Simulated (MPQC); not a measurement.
# SiHSCl (SMILES S[Si]Cl) at 6 levels

Wanted: a comparison of 6 runs (HF/STO-3G, HF/def2-SVP, PBE0/3-21G, B3LYP/6-31G*, MP2/6-31G, MP2/6-31G**) of SiHSCl. 

Program for the calculation: MPQC 2.3.1.

2 further runs of the same task are left out: 2 set aside as unsound or not needed.

## 1. The system as given

SiHSCl has 4 atoms, charge 0, and is taken as a singlet. As SMILES, `S[Si]Cl`. Geometry: relaxed at GFN2-xTB.

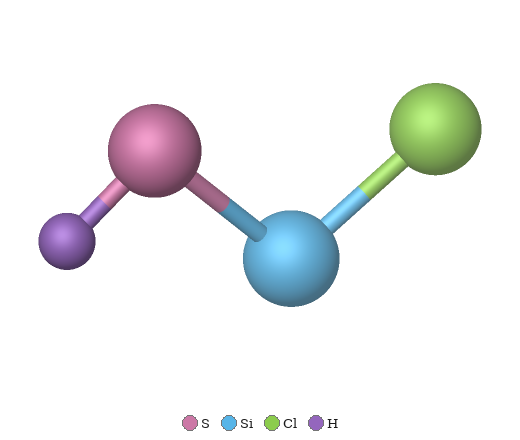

Viewed from a chosen angle; sulfur pink, silicon blue, chlorine green, hydrogen purple.

## 2. Energy and gradient at HF/STO-3G (run 1)

Contents of job.in:

```
% ClHSSi
molecule<Molecule>: (
    symmetry = c1
    unit = bohr
    { atoms geometry } = {
        S  [ -0.26123574 1.86037868 -1.14075207 ]
        Si [ -0.37172803 -1.72418612 0.90729531 ]
        Cl [ 3.33094465 -1.98226601 1.96191366 ]
        H  [ -2.69798089 1.84605455 -1.72845690 ]
    }
)
basis<GaussianBasisSet>: (
    name = "STO-3G"
    molecule = $:molecule
    basisdir = "."
    puream = yes
)
mpqc: (
    checkpoint = no
    savestate = no
    restart = no
    do_energy = yes
    do_gradient = yes
    optimize = no
    mole<CLHF>: (
        molecule = $:molecule
        basis = $:basis
        total_charge = 0
        memory = 1000000000
        print_evals = yes
        print_npa = yes
        maxiter = 120
        value_accuracy = 1e-08
        guess_wavefunction<CLHF>: (
            molecule = $:molecule
            total_charge = 0
            memory = 1000000000
            value_accuracy = 1e-3
            basis<GaussianBasisSet>: (
                name = "3-21G"
                molecule = $:molecule
            )
        )
    )
)
```

The basis set STO-3G is read from a file made from the Basis Set Exchange's data (not shown).

Started as:

```console
$ mpqc -o job.out job.in
```

The program printed:

```text
MPQC: Massively Parallel Quantum Chemistry
[...]
      CLSCF::init: total charge = 0
[...]
      nbasis = 41
[...]
      iter     1 energy = -1138.9855718050 delta = 2.91877e-01
[...]
  LUMO is    25   A =   0.176759
  total scf energy = -1133.9784190766
[...]
Value of the MolecularEnergy: -1133.9784190766
  Gradient of the MolecularEnergy:
      1   -0.0069311679
      2    0.0292712747
      3   -0.0186383700
      4    0.0397805555
      5   -0.0292562610
      6    0.0266626301
      7   -0.0351058766
      8   -0.0018242167
      9   -0.0075274689
     10    0.0022564890
     11    0.0018092030
     12   -0.0004967913
[...]
      symmetry = c1
[...]
```

It took 0.34 s on 1 thread of Arm Neoverse V2, shared host.

## 3. Energy and gradient at HF/def2-SVP (run 2)

Contents of run.in:

```
% ClHSSi
molecule<Molecule>: (
   symmetry = c1
   unit = bohr
   { atoms geometry } = {
      S  [ -0.26123574 1.86037868 -1.14075207 ]
      Si [ -0.37172803 -1.72418612 0.90729531 ]
      Cl [ 3.33094465 -1.98226601 1.96191366 ]
      H  [ -2.69798089 1.84605455 -1.72845690 ]
   }
)
basis<GaussianBasisSet>: (
   name = "def2-SVP"
   molecule = $:molecule
   basisdir = "."
   puream = yes
)
mpqc: (
   checkpoint = no
   savestate = no
   restart = no
   do_energy = yes
   do_gradient = yes
   optimize = no
   mole<CLHF>: (
      molecule = $:molecule
      basis = $:basis
      total_charge = 0
      memory = 1000000000
      print_evals = yes
      print_npa = yes
      maxiter = 120
      value_accuracy = 1e-08
      guess_wavefunction<CLHF>: (
         molecule = $:molecule
         total_charge = 0
         memory = 1000000000
         value_accuracy = 1e-3
         basis<GaussianBasisSet>: (
            name = "STO-3G"
            molecule = $:molecule
         )
      )
   )
)
```

The basis set def2-SVP is read from a file made from the Basis Set Exchange's data (not shown).

Started as:

```console
$ mpqc -o run.out run.in
```

The program printed:

```text
MPQC: Massively Parallel Quantum Chemistry
[...]
      CLSCF::init: total charge = 0
[...]
      nbasis = 28
[...]
      iter     1 energy = -1133.2130962664 delta = 4.99687e-01
[...]
  LUMO is    25   A =   0.026527
  total scf energy = -1146.2280111930
[...]
Value of the MolecularEnergy: -1146.2280111930
  Gradient of the MolecularEnergy:
      1   -0.0072933664
      2    0.0089231259
      3   -0.0069477586
      4    0.0191077781
      5   -0.0092990689
      6    0.0100556635
      7   -0.0179138173
      8    0.0000239838
      9   -0.0043944314
     10    0.0060994056
     11    0.0003519593
     12    0.0012865264
[...]
      symmetry = c1
[...]
```

It took 3 s on 1 thread of Arm Neoverse V2, shared host; peak memory 0.18 GiB.

Runs 3 to 5 aren't shown in full; the table further down has their settings and results.

## 4. Energy and forces at MP2/6-31G(d,p) (spherical functions) (run 6)

Contents of mol.in:

```
molecule<Molecule>: (
  symmetry = c1
  unit = angstrom
  { atoms geometry } = {
    S  [ -0.138240       0.984470      -0.603660 ]
    Si [ -0.196710      -0.912400       0.480120 ]
    Cl [ 1.762660      -1.048970       1.038200 ]
    H  [ -1.427710       0.976890      -0.914660 ]
  }
)
basis<GaussianBasisSet>: (
  name = "6-31G**"
  molecule = $:molecule
  basisdir = "."
  puream = yes
)
mpqc: (
  checkpoint = no
  savestate = no
  restart = no
  do_energy = yes
  do_gradient = yes
  optimize = no
  mole<MBPT2>: (
    molecule = $:molecule
    basis = $:basis
    memory = 1000000000
    method = mp
    nfzc = 15
    reference<CLHF>: (
      molecule = $:molecule
      basis = $:basis
      total_charge = 0
      memory = 1000000000
      print_evals = yes
      maxiter = 120
      value_accuracy = 1e-08
      guess_wavefunction<CLHF>: (
        molecule = $:molecule
        total_charge = 0
        memory = 1000000000
        value_accuracy = 1e-3
        basis<GaussianBasisSet>: (
          name = "STO-3G"
          molecule = $:molecule
        )
      )
    )
  )
)
```

The basis set 6-31G** is read from a file made from the Basis Set Exchange's data (not shown).

Started as:

```console
$ mpqc -o mol.out mol.in
```

The program printed:

```text
MPQC: Massively Parallel Quantum Chemistry
[...]
      CLSCF::init: total charge = 0
[...]
      nbasis = 28
[...]
      iter     1 energy = -1133.2130963671 delta = 4.99687e-01
[...]
  LUMO is    25   A =   0.015111
  total scf energy = -1146.5354876912
[...]
  MP2 correlation energy [au]:         -0.322178347877
  MP2 energy [au]:                   -1146.857666039046
[...]
Value of the MolecularEnergy: -1146.8576660390
  Gradient of the MolecularEnergy:
      1   -0.0060636187
      2    0.0103498665
      3   -0.0074728818
      4    0.0144297411
      5   -0.0110211820
      6    0.0099089667
      7   -0.0123837617
      8   -0.0006265522
      9   -0.0026658670
     10    0.0040176393
     11    0.0012978677
     12    0.0002297820
[...]
        symmetry = c1
[...]
```

Run time: 14 s. Hardware: 1 thread of Arm Neoverse V2, shared host; peak memory 0.28 GiB.

## 5. All runs side by side

```
run                               level   starting guess  integration grid   energy (Eh)  HOMO energy (eV)  LUMO energy (eV)  HOMO–LUMO gap (eV)  wall time
  1                           HF/STO-3G            3-21G                 –  -1133.978419             -6.72              4.81               11.53     0.34 s
  2                         HF/def2-SVP           STO-3G                 –  -1146.228011             -9.44              0.72               10.17        3 s
  3                          PBE0/3-21G           STO-3G             xfine  -1142.363743             -7.47             -3.04                4.43      7.2 s
  4  B3LYP/6-31G* (spherical functions)           STO-2G             xfine  -1148.517651             -7.01             -2.72                4.28       16 s
  5                           MP2/6-31G  MINI (Huzinaga)                 –  -1146.570399             -9.87             -0.11                9.77      7.2 s
  6   MP2/6-31G** (spherical functions)           STO-3G                 –  -1146.857666             -9.64              0.41               10.05       14 s
```

## 6. Outcome

| quantity | value |
| --- | --- |
| run 6: total energy | -1146.85767 Eh |
| run 6: HOMO energy (Hartree–Fock orbitals) | -9.64 eV |
| run 6: LUMO energy (Hartree–Fock orbitals) | 0.41 eV |
| run 6: HOMO–LUMO gap (Hartree–Fock orbitals) | 10.05 eV |
| run 6: correlation energy (15 core orbitals frozen) | -322.2 mEh |
| run 6: largest force on an atom | 1.064 eV/Å |

Over runs 1, 2, 3, 4 the HOMO–LUMO gap runs from 4.28 eV (B3LYP/6-31G*) to 11.53 eV (HF/STO-3G). The two ends differ in method and basis. Totals of different functionals can't be ranked against each other. In run 1 the basis is minimal, so the values are rough. All runs together took 48 s, the longest 16 s.
